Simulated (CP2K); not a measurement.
**TiNH2Cl3 (SMILES [NH2][Ti]([Cl])([Cl])[Cl]) at B3LYP/6-31G(d) (spherical functions)**

Aim: the energy change on altering one bond length of TiNH2Cl3 at B3LYP/6-31G* (spherical functions), from 2 runs. 

The results are computed with CP2K 2026.2.

5 further runs of the same task are left out: 5 set aside as unsound or not needed. Runs told in other sessions of the task aren't counted.

### Step 1. The system as given

The species is TiNH2Cl3 (7 atoms), meant as a singlet with charge 0. As SMILES, `[NH2][Ti]([Cl])([Cl])[Cl]`. The shape is that of a PBE0-D4/def2-TZVP optimisation.

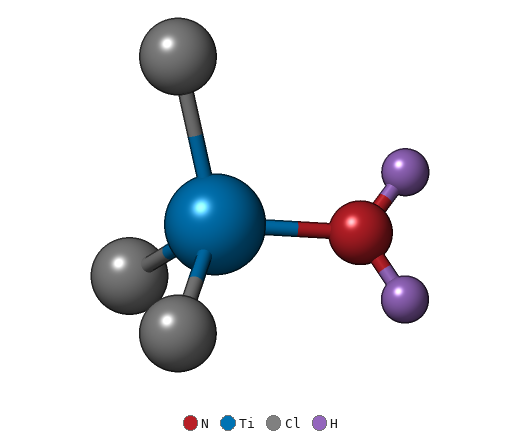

Viewed from a chosen angle; nitrogen red, titanium blue, chlorine grey, hydrogen purple.

### Step 2. A single-point energy at B3LYP/6-31G(d) (spherical functions)

File run.inp:

```
&GLOBAL
    PROJECT_NAME run
    RUN_TYPE ENERGY
    PRINT_LEVEL MEDIUM
&END GLOBAL
&FORCE_EVAL
    METHOD QS
    &DFT
        BASIS_SET_FILE_NAME ./6_31gs.basis
        POTENTIAL_FILE_NAME POTENTIAL
        &QS
            METHOD GAPW
            EPS_DEFAULT 1.0E-10
        &END QS
        &MGRID
            CUTOFF 280
            REL_CUTOFF 50
            NGRIDS 4
        &END MGRID
        &POISSON
            PERIODIC NONE
            POISSON_SOLVER MULTIPOLE
        &END POISSON
        &SCF
            SCF_GUESS ATOMIC
            EPS_SCF 1.0E-06
            MAX_SCF 50
            &OT
                MINIMIZER DIIS
                PRECONDITIONER FULL_ALL
            &END OT
            &OUTER_SCF
                EPS_SCF 1.0E-06
                MAX_SCF 8
            &END OUTER_SCF
        &END SCF
        &XC
            &XC_FUNCTIONAL
                &HYB_GGA_XC_B3LYP
                &END HYB_GGA_XC_B3LYP
            &END XC_FUNCTIONAL
            &HF
                FRACTION 0.2
                &SCREENING
                    EPS_SCHWARZ 1.0E-10
                &END SCREENING
                &MEMORY
                    MAX_MEMORY 1050
                &END MEMORY
            &END HF
        &END XC
        &PRINT
            &MOMENTS
                PERIODIC F
                REFERENCE COM
                MAX_MOMENT 1
            &END MOMENTS
            &MO_CUBES
                NLUMO 3
                NHOMO -1
                WRITE_CUBE F
            &END MO_CUBES
            &LOWDIN ON
            &END LOWDIN
            &HIRSHFELD OFF
            &END HIRSHFELD
        &END PRINT
    &END DFT
    &SUBSYS
        &CELL
            ABC 10.1 10 10.5
            PERIODIC NONE
        &END CELL
        &COORD
            N     -0.676400     0.479600     0.813100
            Ti     0.416000    -0.273300    -0.459100
            Cl     1.922500    -1.442100     0.599700
            Cl    -0.771400    -1.594700    -1.742800
            Cl     1.232300     1.358700    -1.654500
            H     -1.200200     1.334700     0.679200
            H     -0.861700     0.068900     1.718900
        &END COORD
        &TOPOLOGY
            &CENTER_COORDINATES
            &END CENTER_COORDINATES
        &END TOPOLOGY
        &KIND N
            BASIS_SET 6-31Gs
            POTENTIAL ALL
            LEBEDEV_GRID 194
            RADIAL_GRID 100
        &END KIND
        &KIND Ti
            BASIS_SET 6-31Gs
            POTENTIAL ALL
            LEBEDEV_GRID 194
            RADIAL_GRID 100
        &END KIND
        &KIND Cl
            BASIS_SET 6-31Gs
            POTENTIAL ALL
            LEBEDEV_GRID 194
            RADIAL_GRID 100
        &END KIND
        &KIND H
            BASIS_SET 6-31Gs
            POTENTIAL ALL
            LEBEDEV_GRID 194
            RADIAL_GRID 100
        &END KIND
    &END SUBSYS
&END FORCE_EVAL
```

The run is started by

```sh
$ OMP_NUM_THREADS=1 cp2k.psmp -i run.inp -o run.out
```

Output:

```text
CP2K| version string:                                       CP2K version 2026.2
[...]
 GLOBAL| Method name                                                        CP2K
[...]
 GLOBAL| Run type                                                         ENERGY
[...]
 DFT| Spin restricted Kohn-Sham (RKS) calculation                            RKS
 DFT| Multiplicity                                                             1
[...]
 DFT| Charge                                                                   0
[...]
 FUNCTIONAL| HYB_GGA_XC_B3LYP:
[...]
 QS| Method:                                                                GAPW
[...]
 QS| Density cutoff [a.u.]:                                                140.0
[...]
 QS| Relative density cutoff [a.u.]:                                        25.0
[...]
                             - Atoms:                                          7
[...]
                             - Spherical basis functions:                    106
[...]
 Number of electrons:                                                         82
[...]
     1 OT DIIS     0.15E+00   13.1     0.43972843     -2180.8062716559 -2.18E+03
[...]
    11 OT DIIS     0.15E+00    1.9     0.00000051     -2286.1903934193 -1.37E-09
  *** SCF run converged in    11 steps ***
[...]
  Overlap energy of the core charge distribution:               0.00000039606290
  Self energy of the core charge distribution:              -1006.44748600514845
  Core Hamiltonian energy:                                  -1312.37894022145520
  Hartree energy:                                             259.74764247344268
  Exchange-correlation energy:                                -18.52837769389034
  Hartree-Fock Exchange energy:                               -26.18769959236081
[...]
                     Mulliken Population Analysis
 #  Atom  Element  Kind  Atomic population                           Net charge
       1     N        1          7.893723                             -0.893723
       2     Ti       2         21.225149                              0.774851
       3     Cl       3         17.207280                             -0.207280
       4     Cl       3         17.215323                             -0.215323
       5     Cl       3         17.206801                             -0.206801
       6     H        4          0.625856                              0.374144
       7     H        4          0.625867                              0.374133
 # Total charge                             82.000000                  0.000000
[...]
  Dipole moment [Debye]
    X= -0.1919977E+01 Y=  0.1561950E+01 Z=  0.2544123E+01  Total=      3.5494453
[...]
 HOMO - LUMO gap [eV] :    4.699450
 ENERGY| Total FORCE_EVAL ( QS ) energy [hartree]          -2286.190393419306474
[...]
```

Run time: 2 min. Hardware: 1 thread of Arm Neoverse V2, shared host; peak memory 0.69 GiB.

### Step 3. The distorted shape at the same level

File run.inp:

```
&GLOBAL
 PROJECT_NAME run
 RUN_TYPE ENERGY
 PRINT_LEVEL MEDIUM
&END GLOBAL

&FORCE_EVAL
 METHOD Quickstep
 &DFT
  BASIS_SET_FILE_NAME ./6_31gs.basis
  POTENTIAL_FILE_NAME POTENTIAL
  CHARGE 0
  MULTIPLICITY 1
  # Quickstep
  &QS
   METHOD GAPW
   EPS_DEFAULT 1.0E-10
  &END QS
  &MGRID
   CUTOFF 280
   REL_CUTOFF 50
   NGRIDS 4
  &END MGRID
  &POISSON
   PERIODIC NONE
   POISSON_SOLVER MULTIPOLE
  &END POISSON
  &SCF
   SCF_GUESS ATOMIC
   EPS_SCF 1.0E-06
   MAX_SCF 30
   &OT ON
    MINIMIZER CG
    PRECONDITIONER FULL_ALL
   &END OT
   &OUTER_SCF
    EPS_SCF 1.0E-06
    MAX_SCF 10
   &END OUTER_SCF
  &END SCF
  &XC
   &XC_FUNCTIONAL
    &HYB_GGA_XC_B3LYP
    &END HYB_GGA_XC_B3LYP
   &END XC_FUNCTIONAL
   &HF
    FRACTION 0.2
    &SCREENING
     EPS_SCHWARZ 1.0E-10
     SCREEN_ON_INITIAL_P F
    &END SCREENING
    &INTERACTION_POTENTIAL
     POTENTIAL_TYPE COULOMB
    &END INTERACTION_POTENTIAL
    &MEMORY
     MAX_MEMORY 1050
    &END MEMORY
   &END HF
  &END XC
  &PRINT
   &MOMENTS
    PERIODIC F
    REFERENCE COM
    MAX_MOMENT 1
   &END MOMENTS
   &MO_CUBES
    NLUMO 3
    NHOMO -1
    WRITE_CUBE F
   &END MO_CUBES
   &LOWDIN ON
   &END LOWDIN
   &HIRSHFELD OFF
   &END HIRSHFELD
  &END PRINT
 &END DFT
 &SUBSYS
  # box in angstrom
  &CELL
   ABC [angstrom] 10.1 10.2 10.6
   PERIODIC NONE
  &END CELL
  &COORD
   N     -0.798855     0.234781     0.992424
   Ti     0.293545    -0.518119    -0.279776
   Cl     1.800045    -1.686919     0.779024
   Cl    -0.893855    -1.839519    -1.563476
   Cl     1.232300     1.358700    -1.654500
   H     -1.322655     1.089881     0.858524
   H     -0.984155    -0.175919     1.898224
  &END COORD
  &TOPOLOGY
   &CENTER_COORDINATES
   &END CENTER_COORDINATES
  &END TOPOLOGY
  &KIND N
   BASIS_SET 6-31Gs
   POTENTIAL ALL
   LEBEDEV_GRID 194
   RADIAL_GRID 100
  &END KIND
  &KIND Ti
   BASIS_SET 6-31Gs
   POTENTIAL ALL
   LEBEDEV_GRID 194
   RADIAL_GRID 100
  &END KIND
  &KIND Cl
   BASIS_SET 6-31Gs
   POTENTIAL ALL
   LEBEDEV_GRID 194
   RADIAL_GRID 100
  &END KIND
  &KIND H
   BASIS_SET 6-31Gs
   POTENTIAL ALL
   LEBEDEV_GRID 194
   RADIAL_GRID 100
  &END KIND
 &END SUBSYS
&END FORCE_EVAL
```

The run is started by

```sh
$ OMP_NUM_THREADS=1 cp2k.psmp -i run.inp -o run.out
```

Output:

```text
CP2K| version string:                                       CP2K version 2026.2
[...]
 GLOBAL| Method name                                                        CP2K
[...]
 GLOBAL| Run type                                                         ENERGY
[...]
 DFT| Spin restricted Kohn-Sham (RKS) calculation                            RKS
 DFT| Multiplicity                                                             1
[...]
 DFT| Charge                                                                   0
[...]
 FUNCTIONAL| HYB_GGA_XC_B3LYP:
[...]
 QS| Method:                                                                GAPW
[...]
 QS| Density cutoff [a.u.]:                                                140.0
[...]
 QS| Relative density cutoff [a.u.]:                                        25.0
[...]
                             - Atoms:                                          7
[...]
                             - Spherical basis functions:                    106
[...]
 Number of electrons:                                                         82
[...]
     1 OT CG       0.15E+00   13.3     0.43440377     -2182.8615385560 -2.18E+03
[...]
    19 OT CG       0.70E-01    1.9     0.00000077     -2286.1733152128 -3.40E-10
  *** SCF run converged in    19 steps ***
[...]
  Overlap energy of the core charge distribution:               0.00000039604791
  Self energy of the core charge distribution:              -1006.44748600514845
  Core Hamiltonian energy:                                  -1312.55994122811080
  Hartree energy:                                             259.91570546809055
  Exchange-correlation energy:                                -18.47051597554896
  Hartree-Fock Exchange energy:                               -26.17187908769591
[...]
                     Mulliken Population Analysis
 #  Atom  Element  Kind  Atomic population                           Net charge
       1     N        1          7.887903                             -0.887903
       2     Ti       2         21.149730                              0.850270
       3     Cl       3         17.183855                             -0.183855
       4     Cl       3         17.192570                             -0.192570
       5     Cl       3         17.350642                             -0.350642
       6     H        4          0.615390                              0.384610
       7     H        4          0.619911                              0.380089
 # Total charge                             82.000000                 -0.000000
[...]
  Dipole moment [Debye]
    X= -0.2639060E+01 Y=  0.9116151E-01 Z=  0.3574201E+01  Total=      4.4438566
[...]
 HOMO - LUMO gap [eV] :    4.272953
 ENERGY| Total FORCE_EVAL ( QS ) energy [hartree]          -2286.173315212758098
[...]
```

Run time: 2.6 min. Hardware: 1 thread of Arm Neoverse V2, shared host; peak memory 0.69 GiB.

### Step 4. Results

Level: B3LYP/6-31G* (spherical functions).

```
                                                           quantity           value
                                          first shape: total energy  -2286.19039 Eh
                                         first shape: dipole moment          3.55 D
                                           first shape: HOMO energy        -8.16 eV
                                           first shape: LUMO energy        -3.46 eV
                                         first shape: HOMO–LUMO gap         4.70 eV
                                      distorted shape: total energy  -2286.17332 Eh
                                     distorted shape: dipole moment          4.44 D
                                       distorted shape: HOMO energy        -8.26 eV
                                       distorted shape: LUMO energy        -3.99 eV
                                     distorted shape: HOMO–LUMO gap         4.27 eV
energy change with the Ti2–Cl5 bond stretched from 2.181 to 2.509 Å        0.465 eV
```

With the Ti2–Cl5 bond stretched from 2.181 to 2.509 Å the energy rises by 0.46 eV (44.8 kJ/mol). The first shape isn't relaxed at this level, so the change isn't measured from a minimum.
